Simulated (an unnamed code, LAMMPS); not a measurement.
# Amorphous polycarbonate of ethylene (as short chains C26O24H38) at 300 K (176 atoms): cheaper and dearer calculations compared, part 3 of 3

Aim: see how far forces, energy, pressure and gap of amorphous polycarbonate of ethylene (as short chains C26O24H38) at 300 K (176 atoms) move when the settings change, and what each change costs. A setting counts as converged where the r.m.s. difference of forces stays under 1 % of the r.m.s. force.

unnamed code; Kohn-Sham DFT, PBE+D4, PAW (set soft_2), plane waves.

The cell: 52 C, 48 O and 76 H. The network of contacts between molecules at the start is that of the classical potential that made the cell. The density was typed from a rule of thumb and may lie off the real one at this temperature. The Brillouin zone is sampled at Γ only, in a cell whose shortest periodic width is 12 Å.

So far. Step 9 (Support functions low): Forces differ from the reference by 6.2 meV/Å r.m.s., 0.65 % of their size, within a tolerance of 1 %; the energy by -4.8 meV/atom and the pressure by -0.032 GPa. It took 2.6 min and 13 cycles; the reference's time can't be set against it, since the two runs asked for unlike analyses. Step 10 (Other settings): Forces differ from the reference by 4.6 meV/Å r.m.s., 0.48 % of their size; the pressure by +0.059 GPa.

## 11. What each setting buys

Each row is set against the plane-wave reference (Kohn-Sham DFT, PBE+D4, PAW (set soft_2), plane waves; r.m.s. force component 0.948 eV/Å). Energies are set beside the reference only for runs with its functional, potentials and electron count. The program adds a Pulay correction for the finite basis to its stress, so pressure follows the cutoff otherwise than in a code without one. Times are for 4 threads of Arm Neoverse V2, shared host. The reference's time includes grids, which some other runs skip.

```tsv
run	Δ force, r.m.s. (meV/Å)	share of r.m.s. force (%)	Δ energy (meV/atom)	Δ pressure (GPa)	Δ gap (eV)	cycles	time	host memory (GiB)
reference	-	-	-	-	-	10	38 s	2.6
functional RPBE+D4	103	10.8	-	0.871	0.0439	10	36 s	2.7
accuracy high	0.012	0.0013	0	0	0	12	42 s	2.7
dispersion D3(BJ)	4.77	0.503	-	-0.0078	0	10	32 s	2.6
cutoff 300 eV	117	12.3	173	1.13	-0.008	11	25 s	1.7
functional BLYP+D4	133	14.0	-	0.486	0.0157	11	37 s	2.7
support functions low	6.21	0.654	-4.81	-0.0317	6.0e-4	13	2.6 min	3.9
hamiltonian.dispersion = "d3bjatm", scf.initial_density.chi_scale = 0.3, scf.occupations.method = "fermi_dirac" and scf.occupations.width = 0.05	4.57	0.482	-	0.0585	-1.0e-4	15	51 s	2.6
```

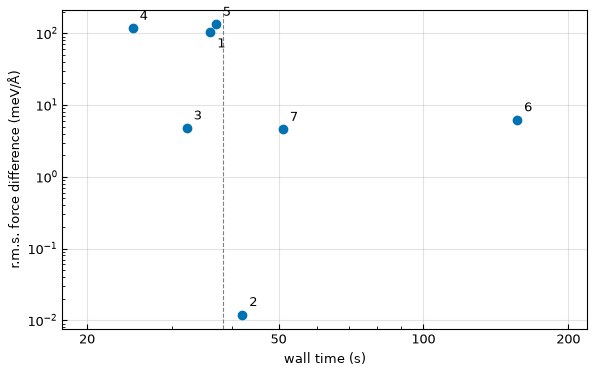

Force difference from the reference against wall time; the dashed line marks the reference's time. Points: 1 functional RPBE+D4; 2 accuracy high; 3 dispersion D3(BJ); 4 cutoff 300 eV; 5 functional BLYP+D4; 6 support functions low; 7 hamiltonian.dispersion = "d3bjatm", scf.initial_density.chi_scale = 0.3, scf.occupations.method = "fermi_dirac" and scf.occupations.width = 0.05.

## 12. The reference in detail

The comparisons rest on this run, so its electronic structure is set out here.

Neighbours are counted within 1.34 Å (H-C), 1.85 Å (C-C), 1.73 Å (C-O).

Length of the force by element and coordination:

```tsv
element	coordination	atoms	mean length of the force (eV/Å)	spread	least	most
C	all	52	2.00	0.814	0.608	4.44
C	3	16	2.03	0.845	0.608	3.77
C	4	36	1.98	0.799	0.888	4.44
H	all	76	0.977	0.683	0.157	4.72
O	all	48	1.50	0.599	0.281	2.87
O	1	16	1.57	0.677	0.591	2.87
O	2	32	1.46	0.553	0.281	2.45
```

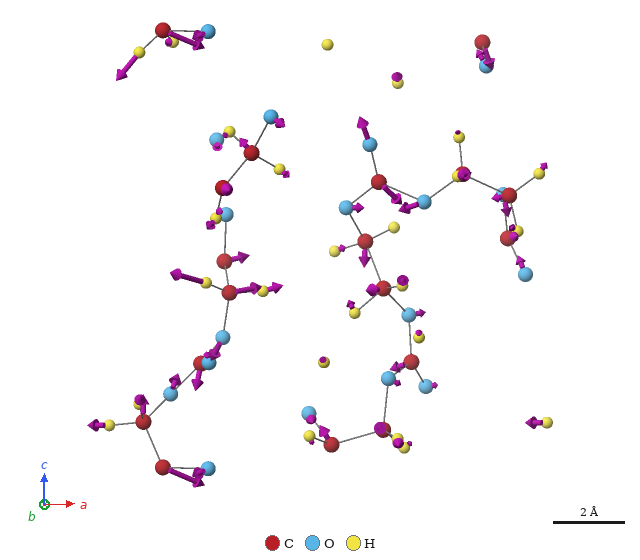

Forces as arrows; the longest in the cell is 4.72 eV/Å. Drawn is a slice 4 Å thick, seen along the normal of the ac plane. Bonds to atoms that aren't drawn are left out.

Löwdin charges by element and coordination (they lack the spilled electrons, 0.042 e an atom on average):

```tsv
element	coordination	atoms	mean charge (e)	spread	least	most
C	all	52	0.143	0.382	-0.465	0.716
C	3	16	0.702	0.0067	0.693	0.716
C	4	36	-0.105	0.103	-0.465	-0.0375
H	all	76	0.202	0.0179	0.163	0.248
O	all	48	-0.321	0.0798	-0.466	-0.235
O	1	16	-0.430	0.0224	-0.466	-0.373
O	2	32	-0.267	0.0224	-0.316	-0.235
```

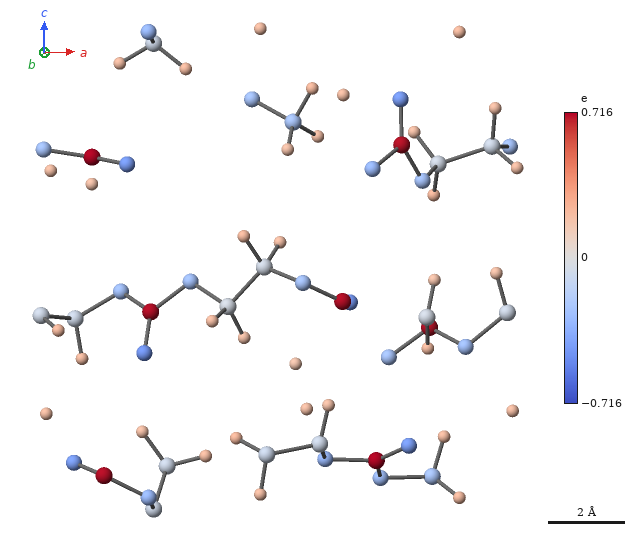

Atoms coloured by Löwdin charge. Drawn is a slice 4 Å thick, seen along the normal of the ac plane. Bonds to atoms that aren't drawn are left out.

Density of states as counts of states in windows of 1 eV (from the Fermi level), total and the larger projections:

```tsv
from (eV)	to (eV)	total	O p	C p	H s	C s	O s
-14	-13	12.0	3.9	2.1	1.6	3.8	0.5
-13	-12	12.5	3.6	2.5	2.1	3.6	0.5
-12	-11	14.6	3.6	4.4	2.5	2.9	1.0
-11	-10	33.0	9.4	11.6	5.2	3.9	2.3
-10	-9	31.1	12.2	12.3	3.2	1.2	1.7
-9	-8	52.0	25.2	16.3	3.5	1.0	5.2
-8	-7	46.1	18.3	18.6	5.3	0.7	2.7
-7	-6	48.8	20.6	19.3	6.1	0.4	1.9
-6	-5	48.8	21.2	17.1	7.5	0.4	2.0
-5	-4	44.2	19.2	13.5	9.3	0.3	1.3
-4	-3	77.0	59.2	9.1	7.3	0.3	0.2
-3	-2	15.9	14.1	1.1	0.5	0.1	0.0
-2	2	0.0	0.0	0.0	0.0	0.0	0.0
2	3	14.2	4.6	6.5	0.9	0.7	0.3
3	4	36.8	8.7	13.9	4.9	2.4	1.1
4	5	33.5	2.4	8.3	7.9	3.4	1.7
```

Between -26 and -14 eV lie 136 more states.

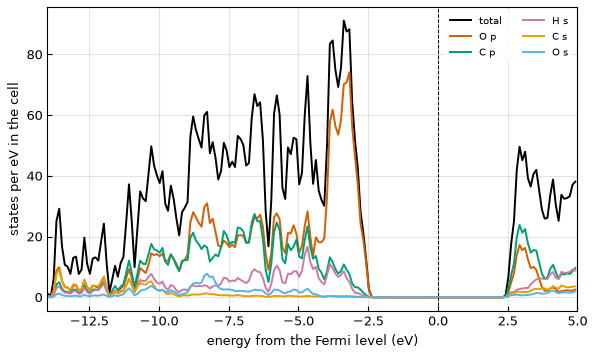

Total and projected density of states, with the broadening of the input.

The levels nearest the highest filled one (over half full), pooled over k-points and spins:

```tsv
level less the highest filled one (eV)	occupation
-0.340	2
-0.304	2
-0.244	2
-0.182	2
-0.0961	2
0	2
5.21	0
5.30	0
5.41	0
5.44	0
5.47	0
5.52	0
```

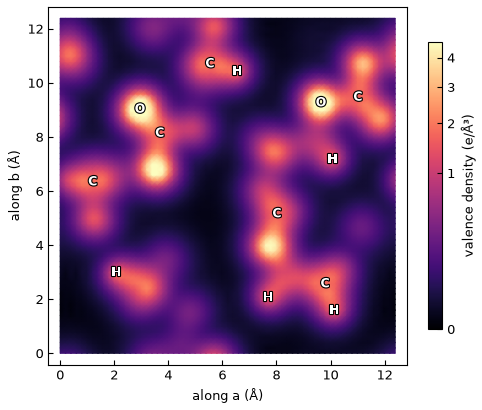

Valence density in the ab plane at fractional z = 0.074, with atoms of C and O and H within 0.2 Å of it. It is the smooth field of the valence electrons, not physical close to the nuclei. The map starts off the cell's origin, so that atoms lie inside it. The colour scale is stretched toward low values.

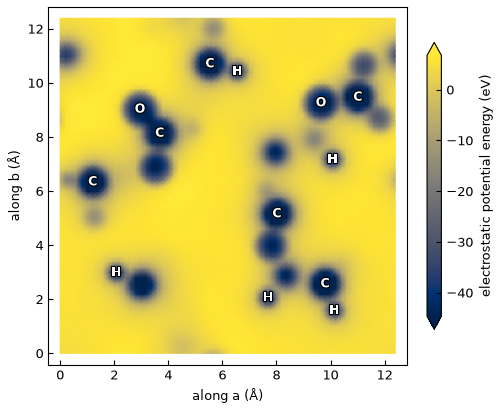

Electrostatic potential energy in the ab plane at fractional z = 0.074, with atoms of C and O and H within 0.2 Å of it. With pseudopotentials it is smooth inside the atoms' cores, unlike the true potential. The map starts off the cell's origin, so that atoms lie inside it.

Mean Löwdin charges: C +0.14, H +0.20, O -0.32 e (they miss 1.3 % of the electrons, so they add up to more than the cell's charge). The largest share in the top eV of filled states is O p (83 % of the projected weight), and in the lowest eV of empty states C p (49 % of the projected weight).

## 13. Structure statistics

Bonds and neighbours are counted at the geometry of the runs.

Density 1.28 g/cm³, 10.81 Å³ an atom.

Pair distribution functions g(r), in bins of 0.2 Å:

```tsv
r (Å)	total	H-H	H-C	H-O	C-C	C-O	O-O
0.90	0.05	0.00	0.20	0.00	0.00	0.00	0.00
1.10	3.12	0.00	11.90	0.00	0.00	0.44	0.00
1.30	1.36	0.00	0.00	0.00	0.00	8.45	0.00
1.50	1.09	0.00	0.00	0.00	4.42	4.37	0.00
1.70	0.54	2.89	0.00	0.00	0.00	0.00	0.00
1.90	0.32	0.92	0.10	0.54	0.00	0.00	0.00
2.10	1.39	0.24	2.17	2.85	0.24	0.00	1.28
2.30	1.19	0.53	0.87	0.57	2.90	0.67	4.93
2.50	1.08	1.44	0.88	1.43	0.36	1.32	0.00
2.70	0.94	1.16	0.58	1.70	0.00	0.97	0.27
2.90	0.60	0.68	0.57	1.00	0.26	0.25	0.39
3.10	0.77	1.40	0.77	0.54	0.69	0.44	0.70
3.30	0.65	0.41	0.80	0.87	0.20	0.75	0.31
3.50	0.95	0.71	1.02	0.93	0.32	1.40	1.13
3.70	0.86	0.78	0.95	1.03	0.62	0.71	0.81
3.90	0.93	0.83	0.95	1.16	0.83	0.73	0.95
4.10	1.02	0.84	0.93	1.15	1.03	1.22	0.89
4.30	1.07	1.26	0.88	1.15	1.08	1.11	0.89
4.50	1.12	1.00	1.15	0.95	1.58	1.25	0.98
4.70	1.08	1.07	1.12	1.13	1.45	0.77	0.96
4.90	1.07	1.08	1.07	1.02	1.17	1.11	1.04
5.10	1.09	1.02	1.17	1.07	1.06	1.18	0.93
5.30	1.07	0.93	1.15	0.93	1.16	1.20	1.21
5.50	1.01	1.02	1.06	0.96	1.28	0.92	0.83
5.70	1.08	1.10	1.04	1.08	1.28	0.94	1.31
5.90	1.04	1.07	1.17	0.94	1.25	0.88	1.03
6.10	1.00	1.10	1.00	0.94	0.80	1.04	1.13
```

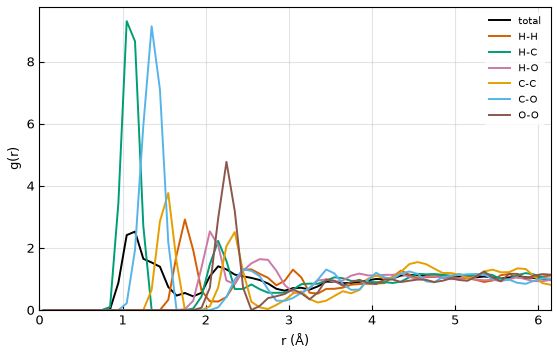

Pair distribution functions, lightly smoothed.

Bonds by pair of elements; cutoffs follow the first minimum of g(r), held within bounds set by covalent radii, and pairs that aren't listed don't count as bonded:

```tsv
pair A-B	cutoff (Å)	bonds	mean length (Å)	spread (Å)	shortest (Å)	B about A	A about B
H-C	1.34	76	1.10	0.031	0.992	1	1.46
C-C	1.85	18	1.51	0.04	1.40	0.692	0.692
C-O	1.73	80	1.36	0.082	1.17	1.54	1.67
```

How many atoms have how many bonded neighbours:

```tsv
element	mean	1	2	3	4
C	3.69	0	0	16	36
H	1	76	0	0	0
O	1.67	16	32	0	0
```

For some of the pairs, g(r) has its first main peak near 1.8 Å (H-H), 1.1 Å (H-C), 2.1 Å (H-O), 1.5 Å (C-C), 1.4 Å (C-O) and 2.3 Å (O-O). With the cutoffs above, 69 % of C atoms have 4, all H atoms have 1 and 67 % of O atoms have 2 bonded neighbours.

The surroundings of H78, which bears the longest force, nearest first, numbered as they follow in the input and with coordinates relative to it.

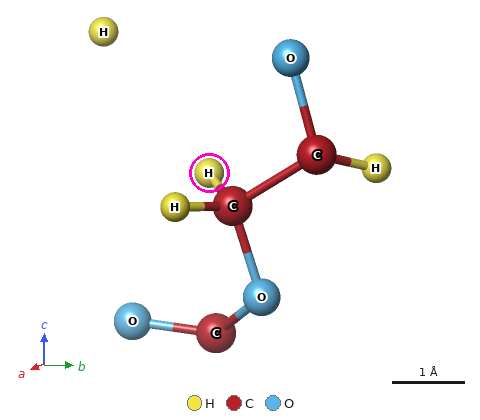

The atoms of the table, within 2.5 Å (arrows a, b, c point along x, y, z); some may hide others; the central atom is ringed.

```tsv
atom	x	y	z	distance (Å)	bonds	Löwdin charge (e)	Fx	Fy	Fz (eV/Å)
H78	0.00	0.00	0.00	0.00	1	0.23	-3.50	-2.92	1.22
C42	0.71	0.60	-0.34	0.99	4	-0.07	2.77	1.55	0.35
H79	1.62	0.07	-0.25	1.64	1	0.20	1.49	-0.62	0.49
O41	0.55	0.98	-1.64	1.99	2	-0.25	-0.84	1.24	-1.93
C43	0.65	1.84	0.44	2.00	4	-0.05	1.90	0.54	0.40
C39	-0.13	0.05	-2.29	2.30	3	0.72	-0.49	-0.88	-2.00
O44	0.67	1.46	1.80	2.41	2	-0.26	-0.56	-0.46	0.29
H80	-0.19	2.43	0.16	2.44	1	0.21	-0.87	0.60	-0.03
O40	0.00	-1.14	-2.17	2.45	1	-0.43	-0.14	-0.36	0.57
H57	0.18	-1.52	1.96	2.48	1	0.21	-0.57	0.83	-0.85
```

The column of bonds counts only the pairs H-C within 1.34 Å, C-C within 1.85 Å, C-O within 1.73 Å; other neighbours, such as metal atoms beside each other in a compound, aren't counted, and periodic images can show an atom twice.

## 14. What came out

| Quantity | Value |
| --- | --- |
| free energy per atom | -235.6470 eV/atom |
| pressure | 0.8241 GPa |
| r.m.s. force component | 0.9482 eV/Å |
| gap (highest filled to lowest empty level) | 5.211 eV |
| wall time of the 8 DFT runs | 7 min |

What this shows: Tightening the reference moves its forces by 0.0013 % with the preset high at the same cutoff, within the tolerance. No finished run tests a higher cutoff or a denser k-mesh on its own, so convergence there is open. Of the other numerical variants, support functions low (0.65 %) stays within 1 % of the reference; cutoff 300 eV (12 %) lies over 1 %. Among the changes of functional, dispersion, potentials or spin set against this reference that can be judged, functional BLYP+D4 moves the forces most, by 133 meV/Å r.m.s. (14 %). Left aside here: hamiltonian.dispersion = "d3bjatm", scf.initial_density.chi_scale = 0.3, scf.occupations.method = "fermi_dirac" and scf.occupations.width = 0.05 (4.6 meV/Å). At 176 atoms the run with support functions low takes roughly 4.1 times the time of plane waves (whose run also made extra analyses, so the like-for-like ratio is larger), in 13 SCF cycles against 10. Differences between support functions and plane waves include what basis error the plane-wave run still has.

Between filled and empty levels lie 5.21 eV (at Γ alone); a semilocal functional tends to put such gaps too low. In a disordered cell it changes from sample to sample, and tail or defect levels can set it. With the cutoffs above, 69 % of C atoms have 4, all H atoms have 1 and 67 % of O atoms have 2 bonded neighbours.

What to keep in mind: The force components of 0.95 eV/Å r.m.s. come partly from thermal motion and partly from the difference between the classical potential and DFT, above all in bond lengths inside molecules. The pressure of a single frame lacks the kinetic term.

[Logs are printed without paths, hosts, clocks, repeated set-up lines and the standing remarks that a program may print on its own settings, such as how far it seeks lower states.]

[Hosts, paths, dates, database ids (printed as entryN), source tags and the programs' standing remarks are cut or masked in the printed files.]
